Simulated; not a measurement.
# Bands of WCl₂ along high-symmetry lines

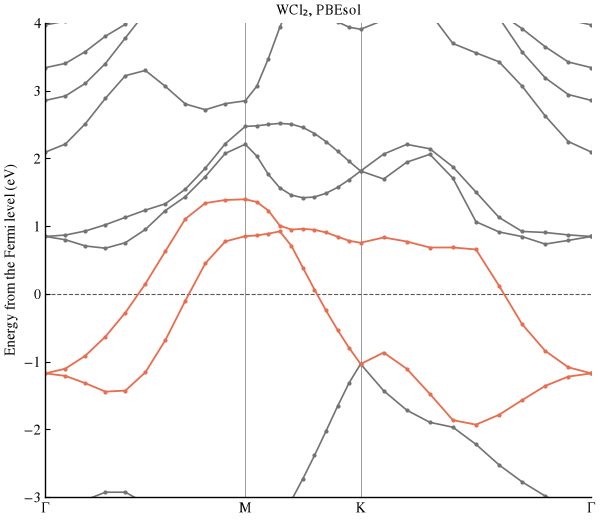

A single layer of WCl₂ with a hexagonal cell, 3.5 Å from its lowest to its highest nuclei, a = 3.069 Å in the plane. The plot shows bands taken from a PBEsol calculation by the program (a plane-wave cutoff of 420 eV and 12 × 12 × 1 k-points). Dots are the computed points. Zero is the Fermi level.

Two bands cross the Fermi level on these lines, so there is no gap. The lowest of them runs from −1.93 eV between Γ and K (about 50 % of the way from Γ) to 0.92 eV between M and K (about 30 % of the way from M). Another, higher up, runs from −1.17 eV at Γ to 1.40 eV at M. Spin–orbit coupling is left out.

Measured cost: 3.5 s on 8 threads of Arm Neoverse V2, shared host (SCF and bands, PBEsol, WCl2, 3 atoms, k-mesh 12×12×1, cutoff 420 eV).
